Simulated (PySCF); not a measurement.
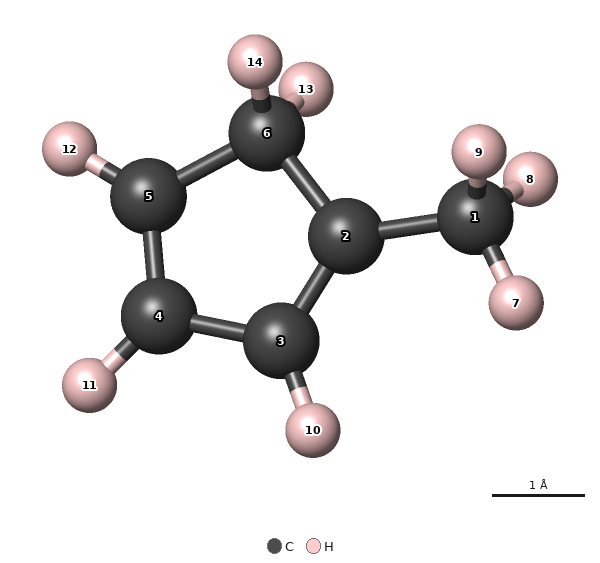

The structure as given in the input (ball-and-stick view, seen at a tilt; atoms are numbered from 1 in the order of the input).

**C6H8: NMR shielding calculation**

System: C6H8 (methylcyclopentadiene).
Method: GIAO KT2/pcSseg-1 NMR shielding, non-relativistic, IEF-PCM dichloromethane (PySCF 2.14.0).

The geometry comes from this level: GFN2-xTB. Figures and captions count atoms from 1; the log counts them from 0 in places.

The input
```
{"job": {"kind": "nmr", "xc": "KT2", "basis": "pcSseg-1", "pop": false, "solvent": "dichloromethane"}, "charge": 0, "multiplicity": 1}
C     -1.979510    -0.125318    -0.060971
C     -0.492404    -0.125724    -0.099098
C      0.330090    -0.924721    -0.797233
C      1.705257    -0.562600    -0.527076
C      1.733215     0.459122     0.337002
C      0.334204     0.840804     0.697272
H     -2.379410    -0.901400    -0.708812
H     -2.337939    -0.299640     0.954092
H     -2.371423     0.838327    -0.388057
H      0.039094    -1.718857    -1.461997
H      2.551871    -1.058176    -0.968398
H      2.596971     0.958046     0.736441
H      0.151498     0.741797     1.769247
H      0.115774     1.876448     0.428926
```

The first line tells a small driver script what to run in PySCF; the rest is the geometry in Å.

Machine: 1 CPU thread, shared host.

Launch command:
```bash
OMP_NUM_THREADS=1 python <driver script> task.json out
```

Log
```
coarse grid: 11480 points
cycle   1  E = -237.4968625601  dE =  7.004e-01  |g| = 5.111e-01  |ddm| = 3.471e+00
cycle   2  E = -237.4393888860  dE =  5.747e-02  |g| = 6.913e-01  |ddm| = 1.186e+00
cycle   3  E = -237.5729554194  dE = -1.336e-01  |g| = 4.736e-02  |ddm| = 7.677e-01
cycle   4  E = -237.5733665437  dE = -4.111e-04  |g| = 2.327e-02  |ddm| = 7.540e-02
cycle   5  E = -237.5734882741  dE = -1.217e-04  |g| = 8.799e-03  |ddm| = 2.616e-02
cycle   6  E = -237.5735053513  dE = -1.708e-05  |g| = 3.962e-03  |ddm| = 1.059e-02
cycle   7  E = -237.5735094454  dE = -4.094e-06  |g| = 2.574e-04  |ddm| = 3.482e-03
final grid: 110224 points
cycle   8  E = -237.5729074338  dE = -1.934e-04  |g| = 1.242e-02  |ddm| = 7.357e-02
cycle   9  E = -237.5728747861  dE =  3.265e-05  |g| = 1.632e-02  |ddm| = 2.746e-02
cycle  10  E = -237.5729483853  dE = -7.360e-05  |g| = 1.252e-03  |ddm| = 1.791e-02
cycle  11  E = -237.5729486116  dE = -2.263e-07  |g| = 7.701e-04  |ddm| = 1.914e-03
cycle  12  E = -237.5729487614  dE = -1.498e-07  |g| = 2.017e-04  |ddm| = 8.203e-04
cycle  13  E = -237.5729487715  dE = -1.010e-08  |g| = 6.457e-05  |ddm| = 2.256e-04
cycle  14  E = -237.5729487726  dE = -1.109e-09  |g| = 5.647e-06  |ddm| = 6.009e-05
cycle  15  E = -237.5729487726  dE = -3.638e-12  |g| = 4.284e-06  |ddm| = 9.553e-06
```

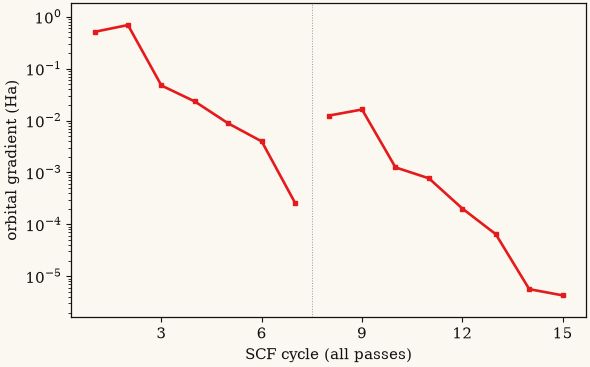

Convergence of the self-consistent field: orbital gradient against the SCF cycle. The dotted line marks the change from a coarse to the final integration grid. The first 7 cycles use a coarse grid, the final grid takes over at cycle 8, and the field converges after 15 cycles in all.

```
converged SCF energy = -237.5729487726

GIAO shielding tensors (ppm)
atom      isotropic    diamagn.    paramagn.     s11        s22        s33       span
  0 C      166.671     246.162     -79.491    150.310    162.047    187.656     37.346
  1 C       39.898     261.492    -221.593    -48.045     22.514    145.226    193.271
  2 C       61.510     250.336    -188.826    -20.723     70.412    134.841    155.564
  3 C       56.487     253.101    -196.614    -34.016     59.856    143.622    177.638
  4 C       56.780     254.947    -198.168    -35.958     56.699    149.599    185.557
  5 C      137.747     250.814    -113.066    123.762    134.822    154.657     30.895
  6 H       29.257      29.089       0.168     24.893     28.300     34.578      9.685
  7 H       29.257      28.407       0.850     24.989     27.685     35.097     10.108
  8 H       29.257      28.400       0.857     24.984     27.691     35.095     10.111
  9 H       25.237      33.190      -7.953     23.989     24.072     27.649      3.660
 10 H       25.047      31.199      -6.152     23.835     24.138     27.168      3.332
 11 H       25.169      31.237      -6.067     24.056     25.612     25.840      1.785
 12 H       28.505      29.785      -1.280     24.014     27.611     33.890      9.875
 13 H       28.505      29.776      -1.271     24.014     27.613     33.889      9.876
```

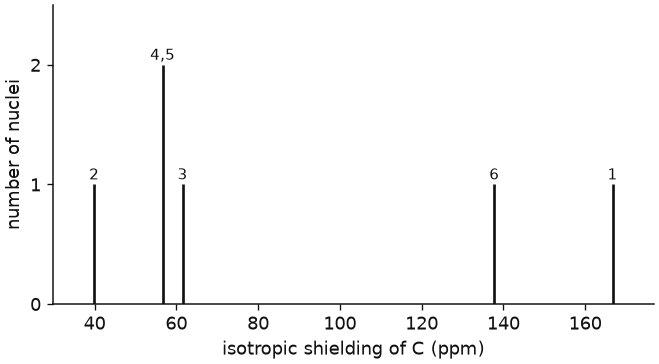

Isotropic shieldings of the carbon nuclei in this fixed geometry, labelled by atom number; shielding grows to the right, so chemical shift grows to the left. The least shielded is C2 (39.9 ppm), the most shielded C1 (166.7 ppm).

Summary

| quantity | value |
| --- | --- |
| outcome | converged |
| total energy | −237.572949 hartree |
| HOMO | −5.06 eV |
| LUMO | −1.29 eV |
| dipole moment | 1.13 D |
| isotropic shielding, C | 39.9 to 166.7 ppm |
| isotropic shielding, H | 25.0 to 29.3 ppm |
| wall time | 12 s |
| peak memory | 0.62 GiB |

Hardware: one thread of AMD EPYC 7B13. The machine was shared with other jobs.
